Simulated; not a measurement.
## Molecular dynamics, with input and output: C2H12N4Si (part 1 of 2)

The run: molecular dynamics of C2H12N4Si. Method and program: RKS B3LYP-D4/6-31G.

It belongs to a series of runs on one base structure; here: dynamics from the start. Figures and captions count atoms from 1; the log counts them from 0 in places.

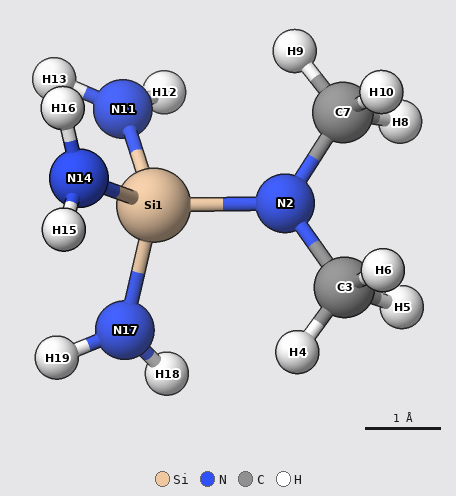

Fig. 1: The input geometry (ball-and-stick view, seen at a tilt; atoms are numbered from 1 in the order of the input). Bond lengths as drawn: C–H 1.09 to 1.10 Å, C–N 1.46 Å, H–N 1.01 Å and N–Si 1.76 to 1.77 Å.

Input file
```yaml
crystal:
  periodic: [false, false, false]
  atoms:
    - { symbol: Si, position_ang: [-0.001178, 0.014756, -0.009717] }
    - { symbol: "N", position_ang: [0.050673, -0.118374, 1.755926] }
    - { symbol: C, position_ang: [-1.089177, -0.571965, 2.55275] }
    - { symbol: H, position_ang: [-1.884148, -0.940966, 1.901433] }
    - { symbol: H, position_ang: [-0.795149, -1.382454, 3.239045] }
    - { symbol: H, position_ang: [-1.500681, 0.246113, 3.168148] }
    - { symbol: C, position_ang: [1.122287, 0.460467, 2.56556] }
    - { symbol: H, position_ang: [1.550123, -0.288711, 3.251556] }
    - { symbol: H, position_ang: [1.920853, 0.837847, 1.92362] }
    - { symbol: H, position_ang: [0.752955, 1.297111, 3.182905] }
    - { symbol: "N", position_ang: [1.692314, 0.039766, -0.479654] }
    - { symbol: H, position_ang: [2.40089, -0.488236, 0.005376] }
    - { symbol: H, position_ang: [1.975874, 0.384074, -1.384266] }
    - { symbol: "N", position_ang: [-0.647303, 1.411325, -0.862931] }
    - { symbol: H, position_ang: [-1.63611, 1.526203, -1.025441] }
    - { symbol: H, position_ang: [-0.099958, 2.244139, -1.017172] }
    - { symbol: "N", position_ang: [-1.104638, -1.264338, -0.494967] }
    - { symbol: H, position_ang: [-1.15807, -2.147624, -0.011885] }
    - { symbol: H, position_ang: [-1.543759, -1.259131, -1.402788] }
basis:
  gaussian: { orbitals: "6-31G" }
hamiltonian:
  xc: b3lyp
  dispersion: d4
md:
  timestep: 0.5
  n_steps: 78
  ensemble: nve
  temperature: 700.0
  initial_velocities: maxwell_boltzmann
  seed: 262121
  masses: [{ species: H, mass: 3.016 }]
```

Launch command:
```bash
dft run input.yaml --threads 1 --pin off --max-ram 2048MiB --backend cpu --events-out ev --progress --plain --runs-dir out
```

The program's output
```
Engine: dft, x86_64-unknown-linux-gnu
Functional definition: B3LYP
  parameter a0 = 0.2
  parameter ax = 0.72
  parameter ac = 0.81
  exchange = (1 - a0 - ax)*slater_x + ax*b88_x + a0*exact_x
  correlation = (1 - ac)*vwn_rpa_c + ac*lyp_c
1406 factors; integrals over basis functions are off by at most 1.5e-4 eV
mean field evaluation 1: about -16086.3050 eV, gradient 1.0e2 eV
mean field evaluation 2: about -16069.0898 eV, gradient 1.3e2 eV
mean field evaluation 4: about -16106.7170 eV, gradient 5.6e0 eV
mean field evaluation 8: about -16106.7635 eV, gradient 4.3e-2 eV
mean field -16106.76349296 eV, -591.9126408097 hartree, gradient 6.8e-5 eV, S^2 0.000000; 0 other end points of the search recorded, 0 dependent functions left out
the calculation of the forces begins
reference -16106.76376452 eV, -591.9126507896 hartree; 33, 33 occupied and 58, 58 virtual orbitals, 1406 factors
md step     0: t =     0.00 fs  T =   700.0 K  F+E_penalty+E_count = -16107.51464122 eV  E_kin = 1.538194 eV  conserved = -16105.97644723 eV  (24 SCF iters)
these checks for a lower state are left out or cut short: starts, cluster_reference, orbital_swaps, neighbouring_geometries, increment
1406 factors; integrals over basis functions are off by at most 1.5e-4 eV
mean field evaluation 16: about -16106.7521 eV, gradient 6.5e-3 eV
mean field -16106.73428161 eV, -591.9115673125 hartree, gradient 7.7e-5 eV, S^2 0.000000; 0 other end points of the search recorded, 0 dependent functions left out
the calculation of the forces begins
reference -16106.73455331 eV, -591.9115772973 hartree; 33, 33 occupied and 58, 58 virtual orbitals, 1406 factors
md step     1: t =     0.50 fs  T =   686.8 K  F+E_penalty+E_count = -16107.48494332 eV  E_kin = 1.509229 eV  conserved = -16105.97571388 eV  (25 SCF iters)
[... from here on the SCF iterations and repeated set-up lines of each step are left out, up to the last step ...]
md step     2: t =     1.00 fs  T =   650.1 K  F+E_penalty+E_count = -16107.40326510 eV  E_kin = 1.428582 eV  conserved = -16105.97468273 eV  (25 SCF iters)
md step     3: t =     1.50 fs  T =   596.5 K  F+E_penalty+E_count = -16107.28439883 eV  E_kin = 1.310832 eV  conserved = -16105.97356692 eV  (25 SCF iters)
md step     4: t =     2.00 fs  T =   533.6 K  F+E_penalty+E_count = -16107.14499003 eV  E_kin = 1.172476 eV  conserved = -16105.97251419 eV  (25 SCF iters)
md step     5: t =     2.50 fs  T =   468.5 K  F+E_penalty+E_count = -16107.00113415 eV  E_kin = 1.029523 eV  conserved = -16105.97161120 eV  (25 SCF iters)
md step     6: t =     3.00 fs  T =   407.7 K  F+E_penalty+E_count = -16106.86688097 eV  E_kin = 0.895980 eV  conserved = -16105.97090082 eV  (25 SCF iters)
md step     7: t =     3.50 fs  T =   356.3 K  F+E_penalty+E_count = -16106.75342877 eV  E_kin = 0.783030 eV  conserved = -16105.97039876 eV  (25 SCF iters)
md step     8: t =     4.00 fs  T =   317.9 K  F+E_penalty+E_count = -16106.66876877 eV  E_kin = 0.698662 eV  conserved = -16105.97010691 eV  (26 SCF iters)
md step     9: t =     4.50 fs  T =   294.7 K  F+E_penalty+E_count = -16106.61758084 eV  E_kin = 0.647560 eV  conserved = -16105.97002084 eV  (26 SCF iters)
md step    10: t =     5.00 fs  T =   287.2 K  F+E_penalty+E_count = -16106.60125139 eV  E_kin = 0.631114 eV  conserved = -16105.97013693 eV  (26 SCF iters)
md step    11: t =     5.50 fs  T =   294.7 K  F+E_penalty+E_count = -16106.61793285 eV  E_kin = 0.647481 eV  conserved = -16105.97045139 eV  (26 SCF iters)
md step    12: t =     6.00 fs  T =   314.8 K  F+E_penalty+E_count = -16106.66263716 eV  E_kin = 0.691679 eV  conserved = -16105.97095825 eV  (25 SCF iters)
md step    13: t =     6.50 fs  T =   343.9 K  F+E_penalty+E_count = -16106.72740196 eV  E_kin = 0.755762 eV  conserved = -16105.97164044 eV  (25 SCF iters)
md step    14: t =     7.00 fs  T =   377.3 K  F+E_penalty+E_count = -16106.80164230 eV  E_kin = 0.829182 eV  conserved = -16105.97246064 eV  (25 SCF iters)
md step    15: t =     7.50 fs  T =   409.3 K  F+E_penalty+E_count = -16106.87284817 eV  E_kin = 0.899500 eV  conserved = -16105.97334787 eV  (25 SCF iters)
md step    16: t =     8.00 fs  T =   434.0 K  F+E_penalty+E_count = -16106.92782550 eV  E_kin = 0.953644 eV  conserved = -16105.97418123 eV  (25 SCF iters)
md step    17: t =     8.50 fs  T =   445.9 K  F+E_penalty+E_count = -16106.95465691 eV  E_kin = 0.979866 eV  conserved = -16105.97479058 eV  (25 SCF iters)
md step    18: t =     9.00 fs  T =   441.6 K  F+E_penalty+E_count = -16106.94535770 eV  E_kin = 0.970379 eV  conserved = -16105.97497884 eV  (25 SCF iters)
md step    19: t =     9.50 fs  T =   420.6 K  F+E_penalty+E_count = -16106.89881974 eV  E_kin = 0.924236 eV  conserved = -16105.97458379 eV  (26 SCF iters)
md step    20: t =    10.00 fs  T =   386.6 K  F+E_penalty+E_count = -16106.82305468 eV  E_kin = 0.849473 eV  conserved = -16105.97358183 eV  (25 SCF iters)
md step    21: t =    10.50 fs  T =   347.3 K  F+E_penalty+E_count = -16106.73524371 eV  E_kin = 0.763067 eV  conserved = -16105.97217656 eV  (25 SCF iters)
md step    22: t =    11.00 fs  T =   312.9 K  F+E_penalty+E_count = -16106.65832622 eV  E_kin = 0.687520 eV  conserved = -16105.97080576 eV  (25 SCF iters)
md step    23: t =    11.50 fs  T =   293.2 K  F+E_penalty+E_count = -16106.61422234 eV  E_kin = 0.644237 eV  conserved = -16105.96998565 eV  (25 SCF iters)
md step    24: t =    12.00 fs  T =   294.0 K  F+E_penalty+E_count = -16106.61606741 eV  E_kin = 0.646023 eV  conserved = -16105.97004426 eV  (25 SCF iters)
md step    25: t =    12.50 fs  T =   315.1 K  F+E_penalty+E_count = -16106.66332750 eV  E_kin = 0.692402 eV  conserved = -16105.97092579 eV  (25 SCF iters)
md step    26: t =    13.00 fs  T =   350.6 K  F+E_penalty+E_count = -16106.74259420 eV  E_kin = 0.770366 eV  conserved = -16105.97222796 eV  (25 SCF iters)
md step    27: t =    13.50 fs  T =   391.4 K  F+E_penalty+E_count = -16106.83351397 eV  E_kin = 0.860065 eV  conserved = -16105.97344919 eV  (25 SCF iters)
md step    28: t =    14.00 fs  T =   428.7 K  F+E_penalty+E_count = -16106.91632480 eV  E_kin = 0.942078 eV  conserved = -16105.97424646 eV  (25 SCF iters)
md step    29: t =    14.50 fs  T =   456.3 K  F+E_penalty+E_count = -16106.97723488 eV  E_kin = 1.002700 eV  conserved = -16105.97453485 eV  (25 SCF iters)
md step    30: t =    15.00 fs  T =   471.3 K  F+E_penalty+E_count = -16107.01005220 eV  E_kin = 1.035630 eV  conserved = -16105.97442193 eV  (25 SCF iters)
md step    31: t =    15.50 fs  T =   473.6 K  F+E_penalty+E_count = -16107.01487381 eV  E_kin = 1.040793 eV  conserved = -16105.97408069 eV  (24 SCF iters)
md step    32: t =    16.00 fs  T =   465.1 K  F+E_penalty+E_count = -16106.99564906 eV  E_kin = 1.021998 eV  conserved = -16105.97365145 eV  (25 SCF iters)
md step    33: t =    16.50 fs  T =   448.2 K  F+E_penalty+E_count = -16106.95806178 eV  E_kin = 0.984850 eV  conserved = -16105.97321134 eV  (25 SCF iters)
md step    34: t =    17.00 fs  T =   425.7 K  F+E_penalty+E_count = -16106.90826642 eV  E_kin = 0.935476 eV  conserved = -16105.97278994 eV  (25 SCF iters)
md step    35: t =    17.50 fs  T =   400.4 K  F+E_penalty+E_count = -16106.85233763 eV  E_kin = 0.879943 eV  conserved = -16105.97239428 eV  (25 SCF iters)
md step    36: t =    18.00 fs  T =   375.0 K  F+E_penalty+E_count = -16106.79607548 eV  E_kin = 0.824047 eV  conserved = -16105.97202826 eV  (26 SCF iters)
md step    37: t =    18.50 fs  T =   351.9 K  F+E_penalty+E_count = -16106.74487466 eV  E_kin = 0.773170 eV  conserved = -16105.97170433 eV  (26 SCF iters)
md step    38: t =    19.00 fs  T =   333.1 K  F+E_penalty+E_count = -16106.70350241 eV  E_kin = 0.732060 eV  conserved = -16105.97144262 eV  (26 SCF iters)
md step    39: t =    19.50 fs  T =   320.6 K  F+E_penalty+E_count = -16106.67576114 eV  E_kin = 0.704491 eV  conserved = -16105.97127056 eV  (26 SCF iters)
md step    40: t =    20.00 fs  T =   315.3 K  F+E_penalty+E_count = -16106.66405860 eV  E_kin = 0.692840 eV  conserved = -16105.97121868 eV  (26 SCF iters)
md step    41: t =    20.50 fs  T =   317.5 K  F+E_penalty+E_count = -16106.66895184 eV  E_kin = 0.697638 eV  conserved = -16105.97131392 eV  (25 SCF iters)
md step    42: t =    21.00 fs  T =   326.4 K  F+E_penalty+E_count = -16106.68875714 eV  E_kin = 0.717184 eV  conserved = -16105.97157341 eV  (25 SCF iters)
md step    43: t =    21.50 fs  T =   340.1 K  F+E_penalty+E_count = -16106.71933405 eV  E_kin = 0.747339 eV  conserved = -16105.97199456 eV  (25 SCF iters)
md step    44: t =    22.00 fs  T =   355.7 K  F+E_penalty+E_count = -16106.75418252 eV  E_kin = 0.781634 eV  conserved = -16105.97254840 eV  (25 SCF iters)
md step    45: t =    22.50 fs  T =   369.4 K  F+E_penalty+E_count = -16106.78498686 eV  E_kin = 0.811821 eV  conserved = -16105.97316604 eV  (25 SCF iters)
md step    46: t =    23.00 fs  T =   377.3 K  F+E_penalty+E_count = -16106.80275354 eV  E_kin = 0.829018 eV  conserved = -16105.97373579 eV  (25 SCF iters)
md step    47: t =    23.50 fs  T =   375.7 K  F+E_penalty+E_count = -16106.79959377 eV  E_kin = 0.825487 eV  conserved = -16105.97410643 eV  (25 SCF iters)
md step    48: t =    24.00 fs  T =   362.7 K  F+E_penalty+E_count = -16106.77103658 eV  E_kin = 0.796920 eV  conserved = -16105.97411657 eV  (26 SCF iters)
md step    49: t =    24.50 fs  T =   338.9 K  F+E_penalty+E_count = -16106.71839973 eV  E_kin = 0.744747 eV  conserved = -16105.97365314 eV  (26 SCF iters)
md step    50: t =    25.00 fs  T =   308.3 K  F+E_penalty+E_count = -16106.65030849 eV  E_kin = 0.677574 eV  conserved = -16105.97273446 eV  (26 SCF iters)
md step    51: t =    25.50 fs  T =   277.9 K  F+E_penalty+E_count = -16106.58215800 eV  E_kin = 0.610586 eV  conserved = -16105.97157247 eV  (26 SCF iters)
md step    52: t =    26.00 fs  T =   255.8 K  F+E_penalty+E_count = -16106.53266040 eV  E_kin = 0.562104 eV  conserved = -16105.97055599 eV  (26 SCF iters)
md step    53: t =    26.50 fs  T =   249.3 K  F+E_penalty+E_count = -16106.51786822 eV  E_kin = 0.547761 eV  conserved = -16105.97010722 eV  (26 SCF iters)
md step    54: t =    27.00 fs  T =   261.4 K  F+E_penalty+E_count = -16106.54485509 eV  E_kin = 0.574390 eV  conserved = -16105.97046523 eV  (27 SCF iters)
md step    55: t =    27.50 fs  T =   289.7 K  F+E_penalty+E_count = -16106.60820969 eV  E_kin = 0.636672 eV  conserved = -16105.97153728 eV  (25 SCF iters)
md step    56: t =    28.00 fs  T =   327.0 K  F+E_penalty+E_count = -16106.69146127 eV  E_kin = 0.718525 eV  conserved = -16105.97293669 eV  (25 SCF iters)
md step    57: t =    28.50 fs  T =   363.5 K  F+E_penalty+E_count = -16106.77288061 eV  E_kin = 0.798698 eV  conserved = -16105.97418235 eV  (25 SCF iters)
md step    58: t =    29.00 fs  T =   390.4 K  F+E_penalty+E_count = -16106.83276437 eV  E_kin = 0.857847 eV  conserved = -16105.97491701 eV  (25 SCF iters)
md step    59: t =    29.50 fs  T =   402.3 K  F+E_penalty+E_count = -16106.85897515 eV  E_kin = 0.883957 eV  conserved = -16105.97501767 eV  (25 SCF iters)
md step    60: t =    30.00 fs  T =   397.9 K  F+E_penalty+E_count = -16106.84901467 eV  E_kin = 0.874438 eV  conserved = -16105.97457664 eV  (25 SCF iters)
md step    61: t =    30.50 fs  T =   380.0 K  F+E_penalty+E_count = -16106.80881886 eV  E_kin = 0.835012 eV  conserved = -16105.97380673 eV  (26 SCF iters)
md step    62: t =    31.00 fs  T =   353.5 K  F+E_penalty+E_count = -16106.74962066 eV  E_kin = 0.776678 eV  conserved = -16105.97294238 eV  (25 SCF iters)
md step    63: t =    31.50 fs  T =   324.1 K  F+E_penalty+E_count = -16106.68436923 eV  E_kin = 0.712195 eV  conserved = -16105.97217379 eV  (25 SCF iters)
md step    64: t =    32.00 fs  T =   297.2 K  F+E_penalty+E_count = -16106.62474292 eV  E_kin = 0.653124 eV  conserved = -16105.97161914 eV  (25 SCF iters)
md step    65: t =    32.50 fs  T =   276.6 K  F+E_penalty+E_count = -16106.57923197 eV  E_kin = 0.607908 eV  conserved = -16105.97132392 eV  (25 SCF iters)
md step    66: t =    33.00 fs  T =   264.4 K  F+E_penalty+E_count = -16106.55235722 eV  E_kin = 0.581087 eV  conserved = -16105.97126986 eV  (26 SCF iters)
md step    67: t =    33.50 fs  T =   261.0 K  F+E_penalty+E_count = -16106.54488541 eV  E_kin = 0.573491 eV  conserved = -16105.97139470 eV  (25 SCF iters)
md step    68: t =    34.00 fs  T =   265.4 K  F+E_penalty+E_count = -16106.55475403 eV  E_kin = 0.583140 eV  conserved = -16105.97161393 eV  (25 SCF iters)
md step    69: t =    34.50 fs  T =   276.0 K  F+E_penalty+E_count = -16106.57833283 eV  E_kin = 0.606480 eV  conserved = -16105.97185294 eV  (25 SCF iters)
md step    70: t =    35.00 fs  T =   291.0 K  F+E_penalty+E_count = -16106.61158179 eV  E_kin = 0.639515 eV  conserved = -16105.97206632 eV  (25 SCF iters)
md step    71: t =    35.50 fs  T =   308.8 K  F+E_penalty+E_count = -16106.65077828 eV  E_kin = 0.678531 eV  conserved = -16105.97224692 eV  (25 SCF iters)
md step    72: t =    36.00 fs  T =   327.8 K  F+E_penalty+E_count = -16106.69267988 eV  E_kin = 0.720261 eV  conserved = -16105.97241923 eV  (25 SCF iters)
md step    73: t =    36.50 fs  T =   346.6 K  F+E_penalty+E_count = -16106.73422939 eV  E_kin = 0.761610 eV  conserved = -16105.97261907 eV  (24 SCF iters)
md step    74: t =    37.00 fs  T =   363.7 K  F+E_penalty+E_count = -16106.77208994 eV  E_kin = 0.799221 eV  conserved = -16105.97286915 eV  (25 SCF iters)
md step    75: t =    37.50 fs  T =   377.4 K  F+E_penalty+E_count = -16106.80236416 eV  E_kin = 0.829204 eV  conserved = -16105.97316046 eV  (25 SCF iters)
md step    76: t =    38.00 fs  T =   385.6 K  F+E_penalty+E_count = -16106.82079409 eV  E_kin = 0.847354 eV  conserved = -16105.97343977 eV  (25 SCF iters)
```

Cost: the B3LYP-D4/6-31G dynamics run behind this (19 atoms in its input) took 25 min of wall time on one thread of Intel Xeon at 2.5 GHz (Skylake/Cascade Lake), with a peak memory of 0.27 GiB. The host was shared, and the program was a development build.
